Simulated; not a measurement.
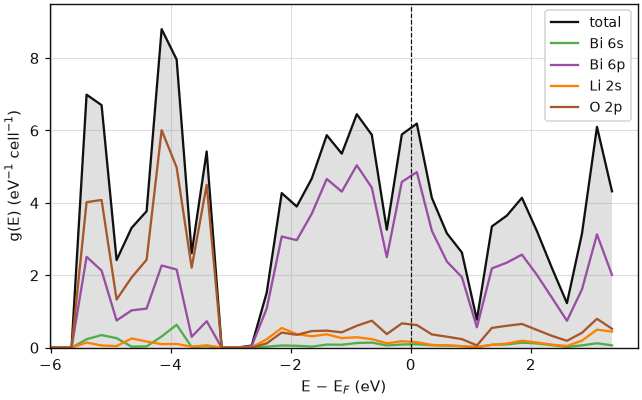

Density of states. Energies are counted from the Fermi level. The partial curves are projected on Löwdin-orthogonalised atomic shells.

The material is Li2Bi2O, space group C2/m, 10 atoms in the cell, a structure borrowed from another compound.

DFT with PBE, PAW plane waves, no spin polarisation, 5×5×6 k mesh.

Metal or insulator, and how many states lie at the Fermi level?

Answer. It is a metal. The density of states at the Fermi level is about 6 per eV and cell (mean within 0.25 eV), or 0.6 per atom.

Which states dominate at the Fermi level?

Answer. By projected weight, the states within 0.3 eV of the Fermi level are Bi 6p (80 %).

Where is the tallest peak in the window, and which states make it?

Answer. The tallest peak in the window is at −4.2 eV; by projected weight it is O 2p (70 %) and Bi 6p (25 %).

The structure was built from a prototype or by substitution, so it need not be a known phase. The atoms aren't at rest in this cell (largest force 4.1 eV/Å), so the relaxed material can differ. The cell is at 7 GPa in this functional. Spin-orbit coupling is left out, which matters for Bi.

Timing: the run behind this (10 atoms in its input) took 2.2 min of wall time on one thread (processor not recorded). The program was a development build.
